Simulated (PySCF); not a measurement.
# C₂H₇B− (doublet): open-shell or spin-flip excitations

Wanted: open-shell or spin-flip excitations for C₂H₇B− (doublet) (`[BH2-]CC`).

Programs: PySCF 2.14.0, with routines of our own; each step states its level. All values are computed. Atoms count from 0.

### 1 The starting structure

10 atoms, charge -1, multiplicity 2; geometry from: GFN2-xTB.

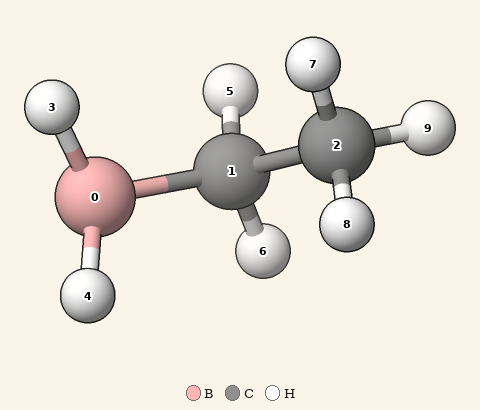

The starting geometry (boron pink, carbon grey, hydrogen white).

### 2 Open-shell or spin-flip excitations: unrestricted TDDFT CAM-B3LYP/def2-SVPD in tetrahydrofuran

Job settings and geometry (Å):

```
{"job": {"kind": "uabs", "xc": "CAM-B3LYP", "basis": "def2-SVPD", "nstates": 10, "tda": false, "solvent": "tetrahydrofuran", "pol": false}, "charge": -1, "multiplicity": 2}
B      1.557227    -0.009613    -0.238779
C      0.048587     0.614407    -0.311145
C     -1.056286    -0.286088     0.293849
H      1.706580    -1.050254    -0.893285
H      2.017027    -0.092804     0.907957
H     -0.260465     0.823266    -1.351284
H     -0.015504     1.582174     0.216716
H     -1.075568    -1.247188    -0.222954
H     -0.843699    -0.480525     1.346584
H     -2.069015     0.151279     0.229813
```

Level: unrestricted TDDFT CAM-B3LYP/def2-SVPD, vertical, IEF-PCM tetrahydrofuran (non-equilibrium linear response), core orbitals frozen in the response.

Command:

```bash
$ OMP_NUM_THREADS=1 python excited_run.py task.json out
```

One launch serves the whole session: the jobs run in the order shown.

The log of the run:

```text
coarse grid: 7600 points
cycle   1  E = -105.0826089568  dE = -1.397e-01  |g| = 2.694e-01  |ddm| = 2.635e+00
cycle   2  E = -105.1063105757  dE = -2.370e-02  |g| = 2.341e-01  |ddm| = 2.339e+00
cycle   3  E = -105.1399702287  dE = -3.366e-02  |g| = 2.397e-02  |ddm| = 1.136e+00
cycle   4  E = -105.1404131118  dE = -4.429e-04  |g| = 1.191e-02  |ddm| = 1.484e-01
cycle   5  E = -105.1405462325  dE = -1.331e-04  |g| = 2.246e-03  |ddm| = 7.023e-02
cycle   6  E = -105.1405631715  dE = -1.694e-05  |g| = 7.638e-04  |ddm| = 4.393e-02
cycle   7  E = -105.1405659112  dE = -2.740e-06  |g| = 3.130e-04  |ddm| = 2.409e-02
final grid: 71232 points
cycle   8  E = -105.1634779697  dE = -2.005e-05  |g| = 1.644e-03  |ddm| = 3.695e-02
cycle   9  E = -105.1634785817  dE = -6.120e-07  |g| = 1.490e-03  |ddm| = 9.868e-03
cycle  10  E = -105.1634797765  dE = -1.195e-06  |g| = 1.510e-04  |ddm| = 3.133e-03
cycle  11  E = -105.1634798459  dE = -6.941e-08  |g| = 6.585e-05  |ddm| = 4.086e-03
cycle  12  E = -105.1634798645  dE = -1.857e-08  |g| = 3.908e-05  |ddm| = 2.741e-03
cycle  13  E = -105.1634798699  dE = -5.384e-09  |g| = 1.149e-05  |ddm| = 1.641e-03
cycle  14  E = -105.1634798703  dE = -3.997e-10  |g| = 3.683e-06  |ddm| = 5.061e-04
converged SCF energy = -105.1634798703

<S^2> of the reference = 0.7523 (exact 0.7500)

Excitations
state   eV       nm        f      <S^2>   main configurations
  1   2.8217    439.4   0.09082   0.757   Ha->La 0.90
  2   3.7431    331.2   0.00794   0.759   Ha->L+1a 0.71, Ha->L+2a 0.19
  3   4.3839    282.8   0.01873   0.764   Ha->L+2a 0.73, Ha->L+1a 0.14
  4   4.7584    260.6   0.07493   0.760   Ha->L+4a 0.75
  5   4.8066    257.9   0.03079   0.758   Ha->L+3a 0.52, Ha->L+5a 0.19, Ha->L+7a 0.13, Ha->L+6a 0.10
  6   5.0649    244.8   0.07479   0.760   Ha->L+5a 0.42, Ha->L+3a 0.24, Ha->L+6a 0.15
  7   5.2189    237.6   0.11548   0.761   Ha->L+6a 0.58, Ha->L+5a 0.25
  8   5.4133    229.0   0.01313   0.781   H-1b->Lb 0.76
  9   5.4780    226.3   0.00064   0.783   Hb->Lb 0.80
 10   5.7506    215.6   0.01095   0.760   Ha->L+7a 0.73, Ha->L+9a 0.11, Ha->L+3a 0.11
```

Run time: 12 s. Hardware: 1 thread of Arm Neoverse V1, shared host.

From this job:

| quantity | value |
| --- | --- |
| ⟨S²⟩ | 0.752 |

Löwdin spin populations:

| atom | value (e) |
| --- | --- |
| B0 | 0.66 |
| C1 | 0.08 |
| C2 | 0.04 |
| H3 | 0.09 |
| H4 | 0.09 |
| H5 | 0.01 |
| H6 | 0.01 |
| H7 | 0.00 |
| H8 | 0.00 |
| H9 | 0.01 |

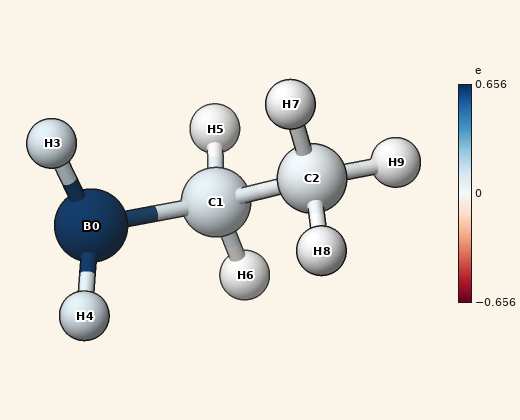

Löwdin spin populations, as colours on the atoms.

With diffuse functions Löwdin's scheme smears the spin, so small populations can have the wrong sign.

### 3 Open-shell or spin-flip excitations: unrestricted TDDFT CAM-B3LYP/def2-SVPD

Settings changed since step 2:

```diff
@@ -1,2 +1,2 @@
-{"job": {"kind": "uabs", "xc": "CAM-B3LYP", "basis": "def2-SVPD", "nstates": 10, "tda": false, "solvent": "tetrahydrofuran", "pol": false}, "charge": -1, "multiplicity": 2}
+{"job": {"kind": "uabs", "xc": "CAM-B3LYP", "basis": "def2-SVPD", "nstates": 10, "tda": false}, "charge": -1, "multiplicity": 2}
 B      1.557227    -0.009613    -0.238779
```

Level: unrestricted TDDFT CAM-B3LYP/def2-SVPD, vertical, gas phase, core orbitals frozen in the response.

The log of the run:

```text
coarse grid: 7600 points
cycle   1  E = -104.9934426204  dE = -5.084e-02  |g| = 2.851e-01  |ddm| = 2.627e+00
cycle   2  E = -105.0135896478  dE = -2.015e-02  |g| = 2.709e-01  |ddm| = 6.451e+00
cycle   3  E = -105.0598926959  dE = -4.630e-02  |g| = 2.354e-02  |ddm| = 3.203e+00
cycle   4  E = -105.0603198991  dE = -4.272e-04  |g| = 1.294e-02  |ddm| = 3.138e-01
cycle   5  E = -105.0604636593  dE = -1.438e-04  |g| = 2.297e-03  |ddm| = 2.229e-01
cycle   6  E = -105.0604830703  dE = -1.941e-05  |g| = 8.236e-04  |ddm| = 1.540e-01
cycle   7  E = -105.0604874788  dE = -4.408e-06  |g| = 3.021e-04  |ddm| = 9.938e-02
final grid: 71232 points
cycle   8  E = -105.0834234252  dE = -2.013e-05  |g| = 1.686e-03  |ddm| = 5.484e-02
cycle   9  E = -105.0834239727  dE = -5.474e-07  |g| = 1.587e-03  |ddm| = 1.812e-02
cycle  10  E = -105.0834253352  dE = -1.363e-06  |g| = 1.475e-04  |ddm| = 7.018e-03
cycle  11  E = -105.0834254092  dE = -7.400e-08  |g| = 6.674e-05  |ddm| = 9.796e-03
cycle  12  E = -105.0834254315  dE = -2.227e-08  |g| = 4.065e-05  |ddm| = 6.789e-03
cycle  13  E = -105.0834254395  dE = -8.035e-09  |g| = 1.394e-05  |ddm| = 4.932e-03
cycle  14  E = -105.0834254404  dE = -9.060e-10  |g| = 4.327e-06  |ddm| = 2.012e-03
converged SCF energy = -105.0834254404

Static polarisability (au): isotropic 79.026, principal 60.907 65.146 111.026

<S^2> of the reference = 0.7524 (exact 0.7500)

Excitations
state   eV       nm        f      <S^2>   main configurations
  1   1.9643    631.2   0.07198   0.758   Ha->La 0.83, Ha->L+1a 0.15
  2   2.8529    434.6   0.00326   0.758   Ha->L+1a 0.66, Ha->L+2a 0.23
  3   3.1492    393.7   0.02196   0.760   Ha->L+2a 0.73, Ha->L+1a 0.17, Ha->La 0.08
  4   4.0408    306.8   0.00051   0.760   Ha->L+3a 0.90
  5   4.1405    299.4   0.05485   0.760   Ha->L+4a 0.79, Ha->L+6a 0.12
  6   4.5493    272.5   0.07261   0.758   Ha->L+5a 0.81
  7   4.6537    266.4   0.09561   0.760   Ha->L+6a 0.79
  8   5.1739    239.6   0.02637   0.758   Ha->L+9a 0.53, Ha->L+7a 0.31
  9   5.3153    233.3   0.00018   0.787   Hb->L+1b 0.48, Hb->L+3b 0.22, Hb->Lb 0.14
 10   5.4325    228.2   0.08077   0.768   Ha->L+10a 0.43, Ha->L+11a 0.18, Ha->L+8a 0.17, H-1b->L+1b 0.09
```

It took 14 s on 1 thread of Arm Neoverse V1, shared host.

Warnings kept with the result: the highest occupied orbital has positive energy: the anion is not bound at this level.

Key values:

| quantity | value |
| --- | --- |
| ⟨S²⟩ | 0.752 |

### 4 Open-shell or spin-flip excitations (C2H7B− (triplet)): CAM-B3LYP/6-31++G**

Settings changed since step 3:

```diff
@@ -1,2 +1,2 @@
-{"job": {"kind": "uabs", "xc": "CAM-B3LYP", "basis": "def2-SVPD", "nstates": 10, "tda": false}, "charge": -1, "multiplicity": 2}
+{"job": {"kind": "uabs", "xc": "CAM-B3LYP", "basis": "6-31++G**", "nstates": 4, "tda": false, "grid": 0, "scf": {"max_cycle": 69}}, "charge": -1, "multiplicity": 3}
 B      1.557227    -0.009613    -0.238779
```

With the program's defaults for keys left out, this is: CAM-B3LYP/6-31++G**.

The log of the run:

```text
RuntimeError: Electron number 25 and spin 2 are not consistent
Note mol.spin = 2S = Nalpha - Nbeta, not 2S+1
```

It took 0.02 s on 1 thread of Arm Neoverse V1, shared host.

**What went wrong.** Charge and multiplicity don't fit the number of electrons: an even count needs an odd multiplicity, and the reverse. The remedy is to mend the charge or the multiplicity.

### 5 Open-shell or spin-flip excitations: unrestricted TDDFT TPSS/def2-SVPD in water

Settings changed since step 4:

```diff
@@ -1,2 +1,2 @@
-{"job": {"kind": "uabs", "xc": "CAM-B3LYP", "basis": "6-31++G**", "nstates": 4, "tda": false, "grid": 0, "scf": {"max_cycle": 69}}, "charge": -1, "multiplicity": 3}
+{"job": {"kind": "uabs", "xc": "TPSS", "basis": "def2-SVPD", "nstates": 25, "tda": false, "solvent": "water"}, "charge": -1, "multiplicity": 2}
 B      1.557227    -0.009613    -0.238779
```

Method: unrestricted TDDFT TPSS/def2-SVPD, vertical, IEF-PCM water (non-equilibrium linear response), core orbitals frozen in the response.

The log of the run:

```text
coarse grid: 32848 points
cycle   1  E = -105.1639411763  dE = -2.452e-01  |g| = 3.866e-01  |ddm| = 2.501e+00
cycle   2  E = -105.0151922365  dE =  1.487e-01  |g| = 6.148e-01  |ddm| = 1.234e+01
cycle   3  E = -105.2781848982  dE = -2.630e-01  |g| = 4.055e-02  |ddm| = 1.077e+01
cycle   4  E = -105.2787384499  dE = -5.536e-04  |g| = 2.736e-02  |ddm| = 3.513e-01
cycle   5  E = -105.2791770545  dE = -4.386e-04  |g| = 4.243e-03  |ddm| = 1.231e-01
cycle   6  E = -105.2791883328  dE = -1.128e-05  |g| = 1.032e-03  |ddm| = 1.826e-02
cycle   7  E = -105.2791891435  dE = -8.106e-07  |g| = 7.629e-04  |ddm| = 8.620e-03
final grid: 71232 points
cycle   8  E = -105.2792632540  dE =  9.438e-08  |g| = 9.839e-04  |ddm| = 1.255e-02
cycle   9  E = -105.2792626564  dE =  5.976e-07  |g| = 1.431e-03  |ddm| = 8.169e-03
cycle  10  E = -105.2792638173  dE = -1.161e-06  |g| = 2.662e-05  |ddm| = 5.210e-03
cycle  11  E = -105.2792638182  dE = -9.728e-10  |g| = 2.189e-05  |ddm| = 7.200e-04
converged SCF energy = -105.2792638182

Static polarisability (au): isotropic 103.019, principal 86.846 90.209 132.001

<S^2> of the reference = 0.7529 (exact 0.7500)

Excitations
state   eV       nm        f      <S^2>   main configurations
  1   2.7460    451.5   0.10685   0.757   Ha->La 0.99
  2   3.5937    345.0   0.00934   0.757   Ha->L+1a 0.96
  3   3.9705    312.3   0.02460   0.758   Ha->L+2a 0.96
  4   4.6327    267.6   0.02370   0.758   Ha->L+3a 0.78, Ha->L+5a 0.16
  5   4.6533    266.4   0.07271   0.759   Ha->L+4a 0.95
  6   4.9063    252.7   0.09490   0.758   Ha->L+5a 0.77, Ha->L+3a 0.17
  7   4.9909    248.4   0.09548   0.762   Ha->L+6a 0.83, Hb->Lb 0.13
  8   5.0368    246.2   0.01339   0.782   Hb->Lb 0.85, Ha->L+6a 0.13
  9   5.2119    237.9   0.00439   0.782   H-1b->Lb 0.93
 10   5.6506    219.4   0.00419   0.764   Ha->L+7a 0.92
 11   5.7522    215.5   0.10816   0.762   Ha->L+8a 0.96
 12   5.9906    207.0   0.00940   0.759   Ha->L+9a 0.97
 13   6.1697    201.0   0.01219   0.761   Ha->L+10a 0.98
 14   6.3736    194.5   0.00066   2.709   H-1a->La 0.61, Hb->L+1b 0.38
 15   6.5430    189.5   0.01291   0.807   Hb->L+1b 0.59, H-1a->La 0.35
 16   6.5732    188.6   0.00098   2.675   H-2a->La 0.67, H-1b->L+1b 0.32
 17   6.6401    186.7   0.00733   0.760   Ha->L+11a 0.93
 18   6.7130    184.7   0.02452   0.832   H-1b->L+1b 0.67, H-2a->La 0.32
 19   6.9672    178.0   0.00014   0.786   Ha->L+12a 0.58, H-2b->Lb 0.40
 20   7.0209    176.6   0.00354   0.802   H-2b->Lb 0.59, Ha->L+12a 0.40
 21   7.1267    174.0   0.01317   1.206   H-3b->Lb 0.72, H-1a->L+1a 0.18
 22   7.1865    172.5   0.02267   2.014   H-1a->L+1a 0.58, H-3b->Lb 0.25, Hb->L+2b 0.13
 23   7.2619    170.7   0.00751   0.881   Ha->L+13a 0.92
 24   7.3566    168.5   0.10743   1.180   Hb->L+2b 0.76, H-1a->L+1a 0.21
 25   7.3825    167.9   0.00060   2.574   H-2a->L+1a 0.72, H-1b->L+2b 0.24
```

Run time: 36 s. Hardware: 1 thread of Arm Neoverse V1, shared host.

In short:

| quantity | value |
| --- | --- |
| ⟨S²⟩ | 0.753 |

### 6 Results

| quantity | value |
| --- | --- |
| lowest and brightest state of nearly pure spin, of 10 (step 2, unrestricted TDDFT CAM-B3LYP/def2-SVPD in tetrahydrofuran) | 2.82 eV; 5.22 eV, f = 0.115 |
| lowest and brightest state of nearly pure spin, of 10 (step 3, unrestricted TDDFT CAM-B3LYP/def2-SVPD) | 1.96 eV; 4.65 eV, f = 0.096 |
| lowest and brightest state of nearly pure spin, of 25 (step 5, unrestricted TDDFT TPSS/def2-SVPD in water) | 2.75 eV; 5.75 eV, f = 0.108 |
| runs | 1 failed, 0 ended on unsound input |

What this shows: For an anion in the gas phase, states above the energy of detachment are held by the basis alone, so excitations and responses hang on it. States whose ⟨S²⟩ lies well above the reference's are mixtures of spin states, an artefact of the unrestricted response, and are left out of the summary. The lowest state of nearly pure spin runs from 1.96 to 2.82 eV over the runs.
